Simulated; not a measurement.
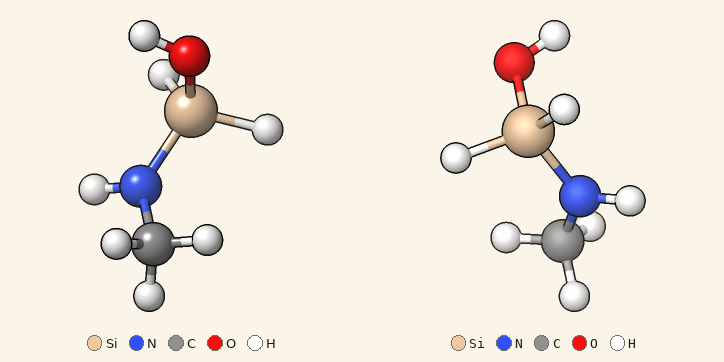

(Drawn from a calculation with the program.)

Both panels show the same species.

Description:

Formula CH7NOSi. This geometry has C1 symmetry. Coordination: 1 Si tetrahedral; 1 N trigonal planar; 1 C tetrahedral; 1 O bent.

The PBE0-D4/def2-TZVP run behind this (11 atoms in its input) took 60 s of wall time on 4 threads (processor not recorded). The program was a development build.
